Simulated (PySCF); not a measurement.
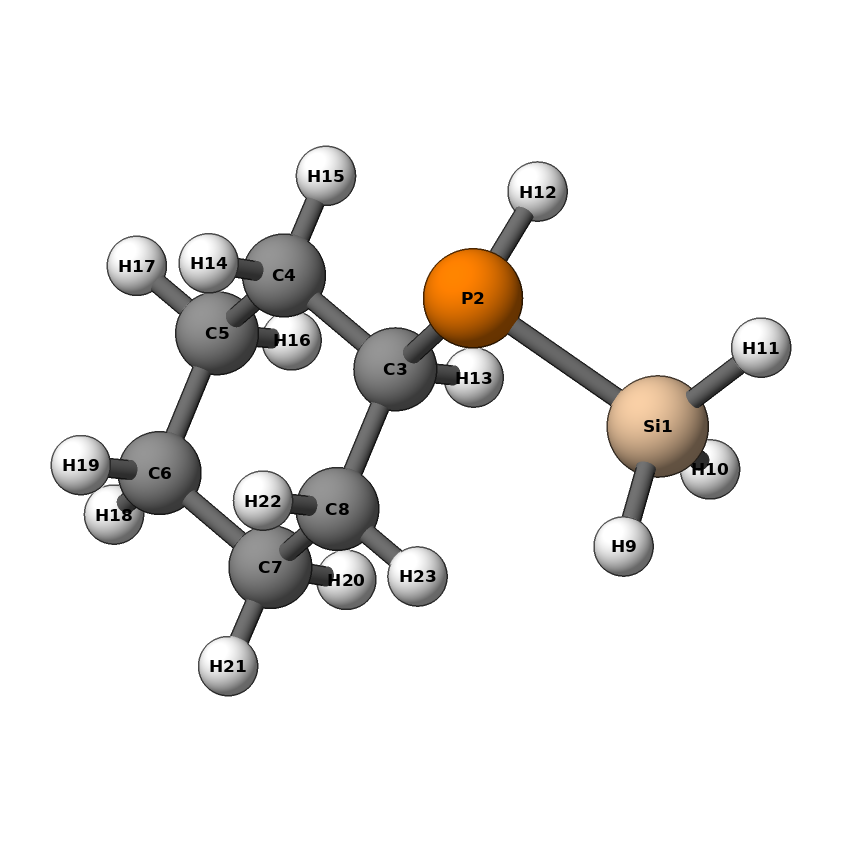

The computed structure is the end point of a GFN2-xTB optimisation. No frequency run is at hand to confirm it as a minimum. Level of theory: GIAO PBE0/pcSseg-1 NMR shielding, non-relativistic, gas phase (PySCF 2.14.0). Principal shieldings σ11 ≤ σ22 ≤ σ33, span Ω = σ33 − σ11, skew κ = 3(σiso − σ22)/Ω.

**Which C atom has the most anisotropic shielding?**

C4, with a span of 26 ppm.

Give the shielding tensors of the C atoms.

```json
{"atom": "C3", "σ11": "138.2", "σ22": "151.4", "σ33": "160.2", "σiso": "149.9", "Ω": "22.1", "κ": "−0.20"}
{"atom": "C4", "σ11": "135.8", "σ22": "145.2", "σ33": "161.4", "σiso": "147.5", "Ω": "25.6", "κ": "0.26"}
{"atom": "C5", "σ11": "151.6", "σ22": "157.2", "σ33": "158.5", "σiso": "155.8", "Ω": "6.8", "κ": "−0.62"}
{"atom": "C6", "σ11": "153.0", "σ22": "156.4", "σ33": "161.8", "σiso": "157.0", "Ω": "8.8", "κ": "0.23"}
{"atom": "C7", "σ11": "151.1", "σ22": "157.1", "σ33": "159.1", "σiso": "155.8", "Ω": "8.0", "κ": "−0.51"}
{"atom": "C8", "σ11": "140.1", "σ22": "154.1", "σ33": "159.8", "σiso": "151.3", "Ω": "19.7", "κ": "−0.42"}
```

Shieldings and span in ppm.

The geometry is semi-empirical. Around P, Si such bond lengths and angles can be off by a tenth of an ångström or more and by several degrees, and values that hang on the shape move with them.

Cost: the PBE0/pcSseg-1 NMR shielding run behind this (23 atoms in its input) took 39 s of wall time on one thread of Arm Neoverse V2, with a peak memory of 1 GiB. The host was shared with other jobs, which can slow a run.
